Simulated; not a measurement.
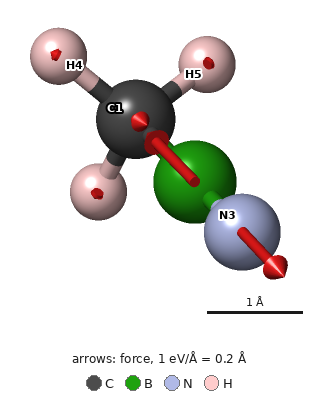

Starting geometry of CH$_{3}$BN (multiplicity 2) with the computed forces as red arrows. Style: ball-and-stick. Shown from a free direction.

The run was meant to prepare an end point of a later path (hydrogen shift) calculation, from a guessed geometry; whether the relaxed structure still is that end point isn't judged here.

These are results of UKS PBE0-D4/def2-SVP, not measurements. (collinear spin; force threshold 0.02 eV/Å; at most 50 steps)

Q: Is this structure relaxed? If not, where do the atoms go?

A: It isn't relaxed: the largest force vector, on the B atom, is 6.21 eV/Å. The final displacements follow the starting forces only in part (cosine between the two patterns 0.65). The largest move after the best rigid fit is that of the N atom, 0.054 Å. Largest moves by element: N 0.054 Å, H 0.034 Å, B 0.025 Å, C 0.021 Å. Some distances before and after: B–N 1.241 → 1.313 Å, B–C 1.555 → 1.528 Å, C–H 1.087 → 1.101 Å. Over 5 geometry steps the energy falls by 20.1 kJ/mol. The largest force component goes from 4.2 to 0.017 eV/Å. Cost: 60 s on 1 thread of Intel(R) Xeon(R) Processor @ 2.70GHz, on a shared host, peak memory 0.15 GiB.
